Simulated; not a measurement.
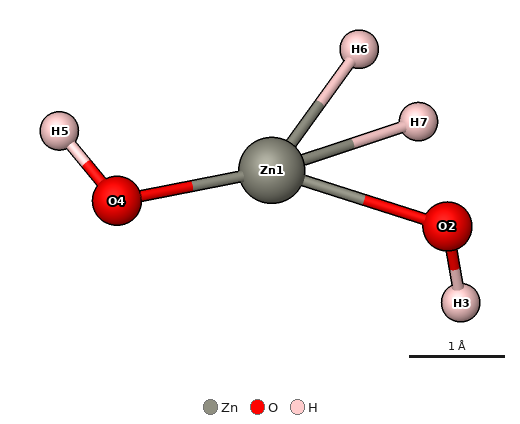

**Figure 1.** The starting structure (ball-and-stick view, seen at a tilt; atoms are numbered from 1 in the order of the input). Sticks mark near contacts.

# Molecular dynamics of ZnH4O2 (part 1 of 4)

The run: molecular dynamics of ZnH4O2. Method and program: RKS PBE-D4/def2-SVP.

It belongs to a series of runs on one base structure; here: dynamics from the highest image of the converged band. Figures and captions count atoms from 1; the log counts them from 0 in places.

## Input
```yaml
crystal:
  periodic: [false, false, false]
  atoms:
    - { symbol: Zn, position_ang: [0.22684, -0.181112, -0.006752] }
    - { symbol: O, position_ang: [0.028719, 0.212732, 1.898927] }
    - { symbol: H, position_ang: [-0.571506, -0.368429, 2.408907] }
    - { symbol: O, position_ang: [-0.520694, -0.251855, -1.637943] }
    - { symbol: H, position_ang: [0.134104, -0.543332, -2.299742] }
    - { symbol: H, position_ang: [1.875572, -0.589053, 0.88569] }
    - { symbol: H, position_ang: [1.205063, -0.319552, 1.578713] }
basis:
  gaussian: { orbitals: def2-SVP }
hamiltonian:
  xc: pbe
  dispersion: d4
md:
  timestep: 0.5
  n_steps: 200
  ensemble: nve
  temperature: 300.0
  initial_velocities: maxwell_boltzmann
  seed: 2992
```

Machine: 1 thread of Arm Neoverse V2, 24 GiB of memory available, shared host.

Launched with:
```bash
dft run input.yaml --threads 1 --pin off --max-ram 2048MiB --backend cpu --events-out ev --progress --plain --runs-dir out
```

## What the program printed
```
Engine: dft, aarch64-unknown-linux-gnu
Functional definition: PBE
  parameter kappa = 0.804
  parameter beta = 0.06672455060314922
  exchange = pbe_x(kappa = kappa, mu = beta*pi^2/3)
  correlation = pbe_c(beta = beta)
876 factors; their error is unknown
mean field evaluation 1: about -52541.6302 eV, gradient 9.2e1 eV
mean field evaluation 2: about -52411.7642 eV, gradient 2.4e2 eV
mean field evaluation 4: about -52553.6830 eV, gradient 3.6e1 eV
mean field evaluation 8: about -52555.9920 eV, gradient 1.4e-1 eV
mean field evaluation 16: about -52555.9545 eV, gradient 9.5e-5 eV
mean field -52555.95445447 eV, -1931.3957024965 hartree, gradient 2.5e-5 eV, S^2 0.000000; 0 other end points of the search recorded, 0 dependent functions left out
the calculation of the forces begins
reference -52555.95450064 eV, -1931.3957041929 hartree; 25, 25 occupied and 54, 54 virtual orbitals, 876 factors
md step     0: t =     0.00 fs  T =   300.0 K  F+E_penalty+E_count = -52556.04199008 eV  E_kin = 0.193890 eV  conserved = -52555.84810008 eV  (26 SCF iters)
these checks for a lower state are left out or cut short: starts, cluster_reference, orbital_swaps, neighbouring_geometries, increment
876 factors; their error is unknown
mean field -52555.95162179 eV, -1931.3955983972 hartree, gradient 2.4e-5 eV, S^2 0.000000; 0 other end points of the search recorded, 0 dependent functions left out
the calculation of the forces begins
reference -52555.95166791 eV, -1931.3956000921 hartree; 25, 25 occupied and 54, 54 virtual orbitals, 876 factors
md step     1: t =     0.50 fs  T =   293.7 K  F+E_penalty+E_count = -52556.03793209 eV  E_kin = 0.189828 eV  conserved = -52555.84810436 eV  (29 SCF iters, 3 dispersion substeps)
[... from here on the SCF iterations and repeated set-up lines of each step are left out, up to the last step ...]
md step     2: t =     1.00 fs  T =   273.8 K  F+E_penalty+E_count = -52556.02487346 eV  E_kin = 0.176955 eV  conserved = -52555.84791858 eV  (29 SCF iters, 3 dispersion substeps)
md step     3: t =     1.50 fs  T =   245.8 K  F+E_penalty+E_count = -52556.00649837 eV  E_kin = 0.158869 eV  conserved = -52555.84762966 eV  (29 SCF iters, 3 dispersion substeps)
md step     4: t =     2.00 fs  T =   217.9 K  F+E_penalty+E_count = -52555.98821356 eV  E_kin = 0.140823 eV  conserved = -52555.84739070 eV  (29 SCF iters, 3 dispersion substeps)
md step     5: t =     2.50 fs  T =   196.1 K  F+E_penalty+E_count = -52555.97399787 eV  E_kin = 0.126709 eV  conserved = -52555.84728930 eV  (29 SCF iters, 3 dispersion substeps)
md step     6: t =     3.00 fs  T =   182.6 K  F+E_penalty+E_count = -52555.96536146 eV  E_kin = 0.118045 eV  conserved = -52555.84731653 eV  (29 SCF iters, 3 dispersion substeps)
md step     7: t =     3.50 fs  T =   177.1 K  F+E_penalty+E_count = -52555.96185932 eV  E_kin = 0.114458 eV  conserved = -52555.84740085 eV  (29 SCF iters, 3 dispersion substeps)
md step     8: t =     4.00 fs  T =   177.4 K  F+E_penalty+E_count = -52555.96214248 eV  E_kin = 0.114665 eV  conserved = -52555.84747757 eV  (29 SCF iters, 3 dispersion substeps)
md step     9: t =     4.50 fs  T =   181.6 K  F+E_penalty+E_count = -52555.96491931 eV  E_kin = 0.117393 eV  conserved = -52555.84752633 eV  (29 SCF iters, 3 dispersion substeps)
md step    10: t =     5.00 fs  T =   188.4 K  F+E_penalty+E_count = -52555.96933098 eV  E_kin = 0.121776 eV  conserved = -52555.84755527 eV  (29 SCF iters, 3 dispersion substeps)
md step    11: t =     5.50 fs  T =   197.0 K  F+E_penalty+E_count = -52555.97490141 eV  E_kin = 0.127328 eV  conserved = -52555.84757346 eV  (29 SCF iters, 3 dispersion substeps)
md step    12: t =     6.00 fs  T =   207.1 K  F+E_penalty+E_count = -52555.98145129 eV  E_kin = 0.133863 eV  conserved = -52555.84758816 eV  (30 SCF iters, 3 dispersion substeps)
md step    13: t =     6.50 fs  T =   218.8 K  F+E_penalty+E_count = -52555.98904526 eV  E_kin = 0.141427 eV  conserved = -52555.84761816 eV  (30 SCF iters, 3 dispersion substeps)
md step    14: t =     7.00 fs  T =   231.7 K  F+E_penalty+E_count = -52555.99743076 eV  E_kin = 0.149735 eV  conserved = -52555.84769533 eV  (29 SCF iters, 3 dispersion substeps)
md step    15: t =     7.50 fs  T =   242.8 K  F+E_penalty+E_count = -52556.00473199 eV  E_kin = 0.156930 eV  conserved = -52555.84780197 eV  (29 SCF iters, 3 dispersion substeps)
md step    16: t =     8.00 fs  T =   248.3 K  F+E_penalty+E_count = -52556.00834254 eV  E_kin = 0.160453 eV  conserved = -52555.84788971 eV  (30 SCF iters, 3 dispersion substeps)
md step    17: t =     8.50 fs  T =   245.9 K  F+E_penalty+E_count = -52556.00682051 eV  E_kin = 0.158894 eV  conserved = -52555.84792615 eV  (27 SCF iters, 3 dispersion substeps)
md step    18: t =     9.00 fs  T =   235.2 K  F+E_penalty+E_count = -52555.99986308 eV  E_kin = 0.152009 eV  conserved = -52555.84785368 eV  (30 SCF iters, 3 dispersion substeps)
md step    19: t =     9.50 fs  T =   218.5 K  F+E_penalty+E_count = -52555.98883894 eV  E_kin = 0.141210 eV  conserved = -52555.84762865 eV  (30 SCF iters, 3 dispersion substeps)
md step    20: t =    10.00 fs  T =   201.4 K  F+E_penalty+E_count = -52555.97745407 eV  E_kin = 0.130176 eV  conserved = -52555.84727795 eV  (30 SCF iters, 3 dispersion substeps)
md step    21: t =    10.50 fs  T =   192.4 K  F+E_penalty+E_count = -52555.97128103 eV  E_kin = 0.124359 eV  conserved = -52555.84692169 eV  (30 SCF iters, 3 dispersion substeps)
md step    22: t =    11.00 fs  T =   199.8 K  F+E_penalty+E_count = -52555.97586809 eV  E_kin = 0.129143 eV  conserved = -52555.84672525 eV  (30 SCF iters, 3 dispersion substeps)
md step    23: t =    11.50 fs  T =   228.1 K  F+E_penalty+E_count = -52555.99420238 eV  E_kin = 0.147402 eV  conserved = -52555.84680058 eV  (30 SCF iters, 3 dispersion substeps)
md step    24: t =    12.00 fs  T =   275.2 K  F+E_penalty+E_count = -52556.02497126 eV  E_kin = 0.177831 eV  conserved = -52555.84714029 eV  (30 SCF iters, 3 dispersion substeps)
md step    25: t =    12.50 fs  T =   332.6 K  F+E_penalty+E_count = -52556.06258100 eV  E_kin = 0.214942 eV  conserved = -52555.84763934 eV  (30 SCF iters, 3 dispersion substeps)
md step    26: t =    13.00 fs  T =   388.0 K  F+E_penalty+E_count = -52556.09890416 eV  E_kin = 0.250740 eV  conserved = -52555.84816425 eV  (29 SCF iters, 3 dispersion substeps)
md step    27: t =    13.50 fs  T =   429.9 K  F+E_penalty+E_count = -52556.12645855 eV  E_kin = 0.277825 eV  conserved = -52555.84863338 eV  (29 SCF iters, 3 dispersion substeps)
md step    28: t =    14.00 fs  T =   453.2 K  F+E_penalty+E_count = -52556.14195922 eV  E_kin = 0.292900 eV  conserved = -52555.84905970 eV  (29 SCF iters, 3 dispersion substeps)
md step    29: t =    14.50 fs  T =   450.5 K  F+E_penalty+E_count = -52556.14033218 eV  E_kin = 0.291176 eV  conserved = -52555.84915665 eV  (29 SCF iters, 3 dispersion substeps)
md step    30: t =    15.00 fs  T =   422.0 K  F+E_penalty+E_count = -52556.12124408 eV  E_kin = 0.272740 eV  conserved = -52555.84850404 eV  (29 SCF iters, 3 dispersion substeps)
md step    31: t =    15.50 fs  T =   386.4 K  F+E_penalty+E_count = -52556.09684560 eV  E_kin = 0.249731 eV  conserved = -52555.84711501 eV  (29 SCF iters, 3 dispersion substeps)
md step    32: t =    16.00 fs  T =   376.6 K  F+E_penalty+E_count = -52556.08935074 eV  E_kin = 0.243401 eV  conserved = -52555.84595016 eV  (29 SCF iters, 3 dispersion substeps)
md step    33: t =    16.50 fs  T =   417.6 K  F+E_penalty+E_count = -52556.11616231 eV  E_kin = 0.269923 eV  conserved = -52555.84623953 eV  (28 SCF iters, 3 dispersion substeps)
md step    34: t =    17.00 fs  T =   502.6 K  F+E_penalty+E_count = -52556.17273723 eV  E_kin = 0.324855 eV  conserved = -52555.84788230 eV  (29 SCF iters, 3 dispersion substeps)
md step    35: t =    17.50 fs  T =   595.3 K  F+E_penalty+E_count = -52556.23425790 eV  E_kin = 0.384765 eV  conserved = -52555.84949293 eV  (29 SCF iters, 3 dispersion substeps)
md step    36: t =    18.00 fs  T =   658.2 K  F+E_penalty+E_count = -52556.27541328 eV  E_kin = 0.425370 eV  conserved = -52555.85004279 eV  (26 SCF iters, 3 dispersion substeps)
md step    37: t =    18.50 fs  T =   676.0 K  F+E_penalty+E_count = -52556.28642680 eV  E_kin = 0.436881 eV  conserved = -52555.84954532 eV  (29 SCF iters, 3 dispersion substeps)
md step    38: t =    19.00 fs  T =   659.1 K  F+E_penalty+E_count = -52556.27458735 eV  E_kin = 0.426004 eV  conserved = -52555.84858322 eV  (29 SCF iters, 3 dispersion substeps)
md step    39: t =    19.50 fs  T =   629.0 K  F+E_penalty+E_count = -52556.25422904 eV  E_kin = 0.406540 eV  conserved = -52555.84768914 eV  (29 SCF iters, 3 dispersion substeps)
md step    40: t =    20.00 fs  T =   602.8 K  F+E_penalty+E_count = -52556.23656143 eV  E_kin = 0.389613 eV  conserved = -52555.84694866 eV  (29 SCF iters, 3 dispersion substeps)
md step    41: t =    20.50 fs  T =   596.8 K  F+E_penalty+E_count = -52556.23228663 eV  E_kin = 0.385685 eV  conserved = -52555.84660133 eV  (29 SCF iters, 3 dispersion substeps)
md step    42: t =    21.00 fs  T =   620.5 K  F+E_penalty+E_count = -52556.24772741 eV  E_kin = 0.401010 eV  conserved = -52555.84671757 eV  (29 SCF iters, 3 dispersion substeps)
md step    43: t =    21.50 fs  T =   671.5 K  F+E_penalty+E_count = -52556.28118487 eV  E_kin = 0.433977 eV  conserved = -52555.84720754 eV  (29 SCF iters, 3 dispersion substeps)
md step    44: t =    22.00 fs  T =   736.6 K  F+E_penalty+E_count = -52556.32400800 eV  E_kin = 0.476079 eV  conserved = -52555.84792930 eV  (29 SCF iters, 3 dispersion substeps)
md step    45: t =    22.50 fs  T =   799.9 K  F+E_penalty+E_count = -52556.36563701 eV  E_kin = 0.516974 eV  conserved = -52555.84866321 eV  (29 SCF iters, 3 dispersion substeps)
md step    46: t =    23.00 fs  T =   848.2 K  F+E_penalty+E_count = -52556.39784211 eV  E_kin = 0.548215 eV  conserved = -52555.84962741 eV  (29 SCF iters, 3 dispersion substeps)
md step    47: t =    23.50 fs  T =   860.9 K  F+E_penalty+E_count = -52556.40669534 eV  E_kin = 0.556396 eV  conserved = -52555.85029907 eV  (29 SCF iters, 3 dispersion substeps)
md step    48: t =    24.00 fs  T =   826.1 K  F+E_penalty+E_count = -52556.38361208 eV  E_kin = 0.533882 eV  conserved = -52555.84972963 eV  (29 SCF iters, 3 dispersion substeps)
md step    49: t =    24.50 fs  T =   762.8 K  F+E_penalty+E_count = -52556.34056896 eV  E_kin = 0.492996 eV  conserved = -52555.84757338 eV  (29 SCF iters, 3 dispersion substeps)
md step    50: t =    25.00 fs  T =   721.7 K  F+E_penalty+E_count = -52556.31188376 eV  E_kin = 0.466432 eV  conserved = -52555.84545158 eV  (28 SCF iters, 3 dispersion substeps)
md step    51: t =    25.50 fs  T =   747.4 K  F+E_penalty+E_count = -52556.32885412 eV  E_kin = 0.483017 eV  conserved = -52555.84583682 eV  (28 SCF iters, 3 dispersion substeps)
md step    52: t =    26.00 fs  T =   831.2 K  F+E_penalty+E_count = -52556.38564370 eV  E_kin = 0.537205 eV  conserved = -52555.84843856 eV  (28 SCF iters, 3 dispersion substeps)
md step    53: t =    26.50 fs  T =   917.3 K  F+E_penalty+E_count = -52556.44342671 eV  E_kin = 0.592850 eV  conserved = -52555.85057670 eV  (27 SCF iters, 3 dispersion substeps)
md step    54: t =    27.00 fs  T =   954.9 K  F+E_penalty+E_count = -52556.46800278 eV  E_kin = 0.617179 eV  conserved = -52555.85082334 eV  (27 SCF iters, 3 dispersion substeps)
md step    55: t =    27.50 fs  T =   933.2 K  F+E_penalty+E_count = -52556.45280071 eV  E_kin = 0.603113 eV  conserved = -52555.84968798 eV  (26 SCF iters, 3 dispersion substeps)
md step    56: t =    28.00 fs  T =   875.5 K  F+E_penalty+E_count = -52556.41405569 eV  E_kin = 0.565818 eV  conserved = -52555.84823761 eV  (28 SCF iters, 3 dispersion substeps)
md step    57: t =    28.50 fs  T =   814.3 K  F+E_penalty+E_count = -52556.37340045 eV  E_kin = 0.526270 eV  conserved = -52555.84713048 eV  (28 SCF iters, 3 dispersion substeps)
md step    58: t =    29.00 fs  T =   772.9 K  F+E_penalty+E_count = -52556.34596376 eV  E_kin = 0.499540 eV  conserved = -52555.84642403 eV  (29 SCF iters, 3 dispersion substeps)
md step    59: t =    29.50 fs  T =   767.4 K  F+E_penalty+E_count = -52556.34231466 eV  E_kin = 0.495953 eV  conserved = -52555.84636192 eV  (28 SCF iters, 3 dispersion substeps)
md step    60: t =    30.00 fs  T =   799.7 K  F+E_penalty+E_count = -52556.36376072 eV  E_kin = 0.516830 eV  conserved = -52555.84693092 eV  (28 SCF iters, 3 dispersion substeps)
md step    61: t =    30.50 fs  T =   856.1 K  F+E_penalty+E_count = -52556.40115723 eV  E_kin = 0.553293 eV  conserved = -52555.84786464 eV  (27 SCF iters, 3 dispersion substeps)
md step    62: t =    31.00 fs  T =   916.6 K  F+E_penalty+E_count = -52556.44140672 eV  E_kin = 0.592403 eV  conserved = -52555.84900371 eV  (27 SCF iters, 3 dispersion substeps)
md step    63: t =    31.50 fs  T =   956.3 K  F+E_penalty+E_count = -52556.46838323 eV  E_kin = 0.618081 eV  conserved = -52555.85030265 eV  (27 SCF iters, 3 dispersion substeps)
md step    64: t =    32.00 fs  T =   946.6 K  F+E_penalty+E_count = -52556.46270357 eV  E_kin = 0.611795 eV  conserved = -52555.85090897 eV  (28 SCF iters, 3 dispersion substeps)
md step    65: t =    32.50 fs  T =   878.8 K  F+E_penalty+E_count = -52556.41774028 eV  E_kin = 0.567989 eV  conserved = -52555.84975085 eV  (27 SCF iters, 3 dispersion substeps)
md step    66: t =    33.00 fs  T =   785.5 K  F+E_penalty+E_count = -52556.35457303 eV  E_kin = 0.507670 eV  conserved = -52555.84690256 eV  (27 SCF iters, 3 dispersion substeps)
md step    67: t =    33.50 fs  T =   730.7 K  F+E_penalty+E_count = -52556.31715977 eV  E_kin = 0.472242 eV  conserved = -52555.84491738 eV  (27 SCF iters, 3 dispersion substeps)
md step    68: t =    34.00 fs  T =   755.5 K  F+E_penalty+E_count = -52556.33445759 eV  E_kin = 0.488248 eV  conserved = -52555.84620989 eV  (27 SCF iters, 3 dispersion substeps)
md step    69: t =    34.50 fs  T =   833.0 K  F+E_penalty+E_count = -52556.38763914 eV  E_kin = 0.538395 eV  conserved = -52555.84924415 eV  (27 SCF iters, 3 dispersion substeps)
md step    70: t =    35.00 fs  T =   897.2 K  F+E_penalty+E_count = -52556.43086896 eV  E_kin = 0.579873 eV  conserved = -52555.85099626 eV  (26 SCF iters, 3 dispersion substeps)
md step    71: t =    35.50 fs  T =   903.5 K  F+E_penalty+E_count = -52556.43464142 eV  E_kin = 0.583927 eV  conserved = -52555.85071477 eV  (26 SCF iters, 3 dispersion substeps)
md step    72: t =    36.00 fs  T =   852.3 K  F+E_penalty+E_count = -52556.40018704 eV  E_kin = 0.550838 eV  conserved = -52555.84934910 eV  (27 SCF iters, 3 dispersion substeps)
md step    73: t =    36.50 fs  T =   773.0 K  F+E_penalty+E_count = -52556.34752777 eV  E_kin = 0.499603 eV  conserved = -52555.84792430 eV  (27 SCF iters, 3 dispersion substeps)
md step    74: t =    37.00 fs  T =   697.8 K  F+E_penalty+E_count = -52556.29782893 eV  E_kin = 0.451009 eV  conserved = -52555.84681993 eV  (27 SCF iters, 3 dispersion substeps)
md step    75: t =    37.50 fs  T =   650.8 K  F+E_penalty+E_count = -52556.26680250 eV  E_kin = 0.420633 eV  conserved = -52555.84616906 eV  (28 SCF iters, 3 dispersion substeps)
md step    76: t =    38.00 fs  T =   647.2 K  F+E_penalty+E_count = -52556.26451536 eV  E_kin = 0.418277 eV  conserved = -52555.84623865 eV  (28 SCF iters, 3 dispersion substeps)
md step    77: t =    38.50 fs  T =   685.2 K  F+E_penalty+E_count = -52556.28984920 eV  E_kin = 0.442836 eV  conserved = -52555.84701330 eV  (28 SCF iters, 3 dispersion substeps)
md step    78: t =    39.00 fs  T =   747.7 K  F+E_penalty+E_count = -52556.33148765 eV  E_kin = 0.483207 eV  conserved = -52555.84828026 eV  (27 SCF iters, 3 dispersion substeps)
md step    79: t =    39.50 fs  T =   806.6 K  F+E_penalty+E_count = -52556.37123281 eV  E_kin = 0.521329 eV  conserved = -52555.84990374 eV  (27 SCF iters, 3 dispersion substeps)
md step    80: t =    40.00 fs  T =   825.5 K  F+E_penalty+E_count = -52556.38463172 eV  E_kin = 0.533532 eV  conserved = -52555.85109946 eV  (27 SCF iters, 3 dispersion substeps)
md step    81: t =    40.50 fs  T =   781.0 K  F+E_penalty+E_count = -52556.35538352 eV  E_kin = 0.504735 eV  conserved = -52555.85064828 eV  (26 SCF iters, 3 dispersion substeps)
md step    82: t =    41.00 fs  T =   690.1 K  F+E_penalty+E_count = -52556.29401601 eV  E_kin = 0.446002 eV  conserved = -52555.84801390 eV  (26 SCF iters, 3 dispersion substeps)
md step    83: t =    41.50 fs  T =   614.5 K  F+E_penalty+E_count = -52556.24231174 eV  E_kin = 0.397151 eV  conserved = -52555.84516106 eV  (26 SCF iters, 3 dispersion substeps)
md step    84: t =    42.00 fs  T =   614.4 K  F+E_penalty+E_count = -52556.24240652 eV  E_kin = 0.397106 eV  conserved = -52555.84530026 eV  (26 SCF iters, 3 dispersion substeps)
md step    85: t =    42.50 fs  T =   687.4 K  F+E_penalty+E_count = -52556.29242380 eV  E_kin = 0.444271 eV  conserved = -52555.84815297 eV  (25 SCF iters, 3 dispersion substeps)
md step    86: t =    43.00 fs  T =   773.1 K  F+E_penalty+E_count = -52556.35010499 eV  E_kin = 0.499634 eV  conserved = -52555.85047107 eV  (27 SCF iters, 3 dispersion substeps)
md step    87: t =    43.50 fs  T =   815.8 K  F+E_penalty+E_count = -52556.37797689 eV  E_kin = 0.527256 eV  conserved = -52555.85072042 eV  (28 SCF iters, 3 dispersion substeps)
md step    88: t =    44.00 fs  T =   802.8 K  F+E_penalty+E_count = -52556.36849241 eV  E_kin = 0.518857 eV  conserved = -52555.84963587 eV  (28 SCF iters, 3 dispersion substeps)
md step    89: t =    44.50 fs  T =   755.1 K  F+E_penalty+E_count = -52556.33635277 eV  E_kin = 0.488031 eV  conserved = -52555.84832134 eV  (28 SCF iters, 3 dispersion substeps)
md step    90: t =    45.00 fs  T =   702.3 K  F+E_penalty+E_count = -52556.30119381 eV  E_kin = 0.453904 eV  conserved = -52555.84728958 eV  (28 SCF iters, 3 dispersion substeps)
md step    91: t =    45.50 fs  T =   667.5 K  F+E_penalty+E_count = -52556.27795530 eV  E_kin = 0.431410 eV  conserved = -52555.84654529 eV  (28 SCF iters, 3 dispersion substeps)
md step    92: t =    46.00 fs  T =   667.9 K  F+E_penalty+E_count = -52556.27795372 eV  E_kin = 0.431665 eV  conserved = -52555.84628863 eV  (28 SCF iters, 3 dispersion substeps)
md step    93: t =    46.50 fs  T =   709.4 K  F+E_penalty+E_count = -52556.30519213 eV  E_kin = 0.458512 eV  conserved = -52555.84668027 eV  (29 SCF iters, 3 dispersion substeps)
md step    94: t =    47.00 fs  T =   783.2 K  F+E_penalty+E_count = -52556.35392908 eV  E_kin = 0.506187 eV  conserved = -52555.84774249 eV  (25 SCF iters, 3 dispersion substeps)
md step    95: t =    47.50 fs  T =   865.5 K  F+E_penalty+E_count = -52556.40880961 eV  E_kin = 0.559378 eV  conserved = -52555.84943205 eV  (28 SCF iters, 3 dispersion substeps)
md step    96: t =    48.00 fs  T =   918.3 K  F+E_penalty+E_count = -52556.44449007 eV  E_kin = 0.593504 eV  conserved = -52555.85098639 eV  (27 SCF iters, 3 dispersion substeps)
md step    97: t =    48.50 fs  T =   910.0 K  F+E_penalty+E_count = -52556.43915923 eV  E_kin = 0.588118 eV  conserved = -52555.85104105 eV  (27 SCF iters, 3 dispersion substeps)
md step    98: t =    49.00 fs  T =   846.2 K  F+E_penalty+E_count = -52556.39565366 eV  E_kin = 0.546910 eV  conserved = -52555.84874395 eV  (25 SCF iters, 3 dispersion substeps)
md step    99: t =    49.50 fs  T =   781.6 K  F+E_penalty+E_count = -52556.35090373 eV  E_kin = 0.505171 eV  conserved = -52555.84573259 eV  (25 SCF iters, 3 dispersion substeps)
md step   100: t =    50.00 fs  T =   779.9 K  F+E_penalty+E_count = -52556.34944543 eV  E_kin = 0.504047 eV  conserved = -52555.84539804 eV  (26 SCF iters, 3 dispersion substeps)
```

The PBE-D4/def2-SVP dynamics run behind this (7 atoms in its input) took 6.2 min of wall time on one thread of Arm Neoverse V2. The machine was shared, so the time is rough. The program was a development build.
